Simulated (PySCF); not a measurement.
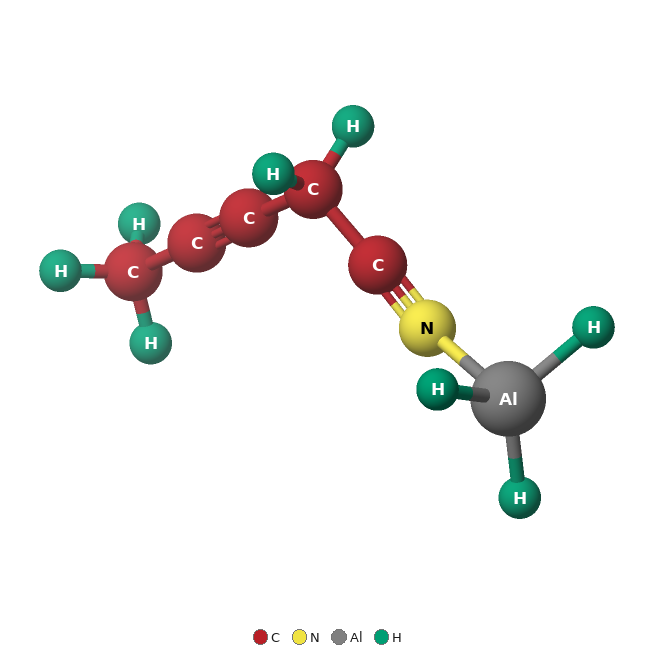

Ball-and-stick drawing of a structure.

The computed structure is the end point of a GFN2-xTB optimisation. No frequency run is at hand to confirm it as a minimum.

Which formula does it have?

Answer. C5H8AlN, 15 atoms: 5 carbon, 8 hydrogen, 1 aluminium and 1 nitrogen.

Give the symmetry (Schoenflies symbol).

Answer. C1.

How many bonds of each kind are drawn?

Answer. 5 C–H, 4 C–C, 3 Al–H, 1 C–N, 1 Al–N.

Give a SMILES string for it.

Answer. CC#CCC#[N+][AlH3-]

More results for the same structure follow; atom numbers are the same in all pictures, views and colours differ.

## Shape

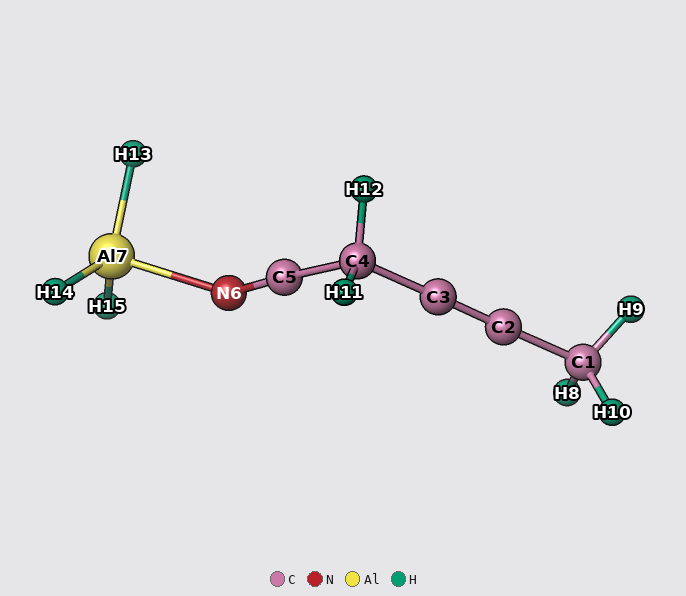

The atoms are numbered. No frequency run is at hand to confirm it as a minimum.

What are the angles C1–C2–C3, C2–C1–H8, C2–C1–H10, C2–C3–C4, C3–C4–C5, C3–C4–H11, C3–C4–H12, C4–C5–N6, C5–C4–H11, C5–C4–H12, C5–N6–Al7, N6–Al7–H14?

```csv
angle,degrees
C1–C2–C3,178.8
C2–C1–H8,109.5
C2–C1–H10,110.1
C2–C3–C4,178.6
C3–C4–C5,109.1
C3–C4–H11,110.5
C3–C4–H12,110.3
C4–C5–N6,176.4
C5–C4–H11,109.2
C5–C4–H12,108.8
C5–N6–Al7,146.1
N6–Al7–H14,96.1
```

## Dipole moment

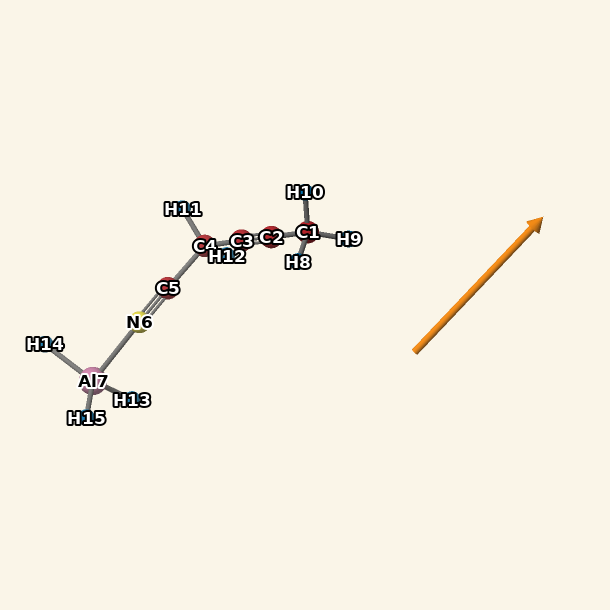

The arrow beside the molecule shows the direction of the dipole moment, from the negative to the positive end (its length means nothing). No frequency run is at hand to confirm it as a minimum. Method: B3LYP/pcJ-1, gas phase (PySCF 2.14.0).

How large is the dipole moment?

Answer. 8.55 D; it points from the side of H15 to the side of H10 (the outermost atoms at the two ends).

## Spin–spin coupling

No frequency run is at hand to confirm it as a minimum. Method: B3LYP/pcJ-1 indirect spin-spin coupling, non-relativistic, gas phase (PySCF 2.14.0). Isotopes: 27Al, 13C, 1H, 15N.

Give the spin–spin coupling constants of these pairs, with the number of bonds between them: C5/N6, N6/Al7, C4/N6, N6/H15, N6/H14, N6/H13, C3/N6, N6/H11, N6/H12.

| pair | bonds apart | J (Hz) |
| --- | --- | --- |
| C5, N6 | 1 | −37.5 |
| N6, Al7 | 1 | 7.4 |
| C4, N6 | 2 | 1.3 |
| N6, H15 | 2 | −5.4 |
| N6, H14 | 2 | −4.5 |
| N6, H13 | 2 | −4.3 |
| C3, N6 | 3 | −1.2 |
| N6, H11 | 3 | −2.1 |
| N6, H12 | 3 | −2.6 |

## Quadrupole coupling

No frequency run is at hand to confirm it as a minimum. Electric field gradients from the ground-state density, B3LYP/pcJ-1 (PySCF 2.14.0), non-relativistic apart from any core potentials.

Give the largest field-gradient component, the quadrupole coupling constant and the asymmetry for 14N at N6 (Q = 20.44 mb), 27Al at Al7 (Q = 146.6 mb), 2H at H8 (Q = 2.86 mb), 2H at H9 (Q = 2.86 mb), 2H at H10 (Q = 2.86 mb), 2H at H11 (Q = 2.86 mb).

```
atom  V_zz (a.u.)  e²qQ/h (MHz)     η
  N6       −0.632         −3.04  0.06
 Al7        0.985          33.9  0.09
  H8        0.297         0.200  0.04
  H9        0.298         0.200  0.04
 H10        0.298         0.200  0.04
 H11        0.278         0.187  0.05
```

The geometry is semi-empirical. Around Al such bond lengths and angles can be off by a tenth of an ångström or more and by several degrees, and values that hang on the shape move with them.

Time and hardware: the B3LYP/pcJ-1 indirect spin-spin coupling run behind this (15 atoms in its input) took 65 s (wall time) on one thread (processor not recorded).
